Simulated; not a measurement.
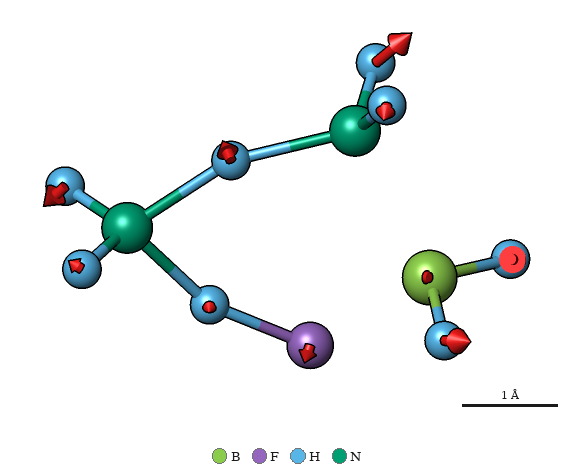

A constrained relaxation of BN₂H₈F. The starting structure is drawn; red arrows show the displacements, magnified 10 times. The two geometries are superimposed by the best rigid fit.

A ball-and-stick model, seen at a tilt.

The reaction that was planned forms B1–N6, H5–N8, F2–H7 and breaks B1–F2, H5–N6, H7–N8 (atoms numbered from 1 in input order).

All numbers below come from RKS PBE0-D4/def2-SVP. Set-up: held fixed: the distance between atoms 1 (B) and 6 (N), the distance between atoms 5 (H) and 8 (N), the distance between atoms 2 (F) and 7 (H), the distance between atoms 1 (B) and 2 (F), the distance between atoms 5 (H) and 6 (N), the distance between atoms 7 (H) and 8 (N), counting from 1; force threshold 0.08 eV/Å; at most 120 steps.

**Which element moves most?**

Hydrogen: up to 0.061 Å, against 0.021 Å for fluorine.

**What happened in the run?**

The optimiser took 3 steps. The atom that moves furthest after the best rigid fit is an H atom (0.061 Å). By element the largest moves are H 0.061 Å, F 0.021 Å, B 0.012 Å, N 0.007 Å. Some distances before and after: B–H 1.168 → 1.211 Å, H–N 1.008 → 1.019 Å. Among the angles between lasting bonds that change: H–N–H 110.4° → 108.2°.

Timing: the PBE0-D4/def2-SVP run behind this (12 atoms in its input) took 5 s (wall time) on 4 threads (processor not recorded). The program was a development build.
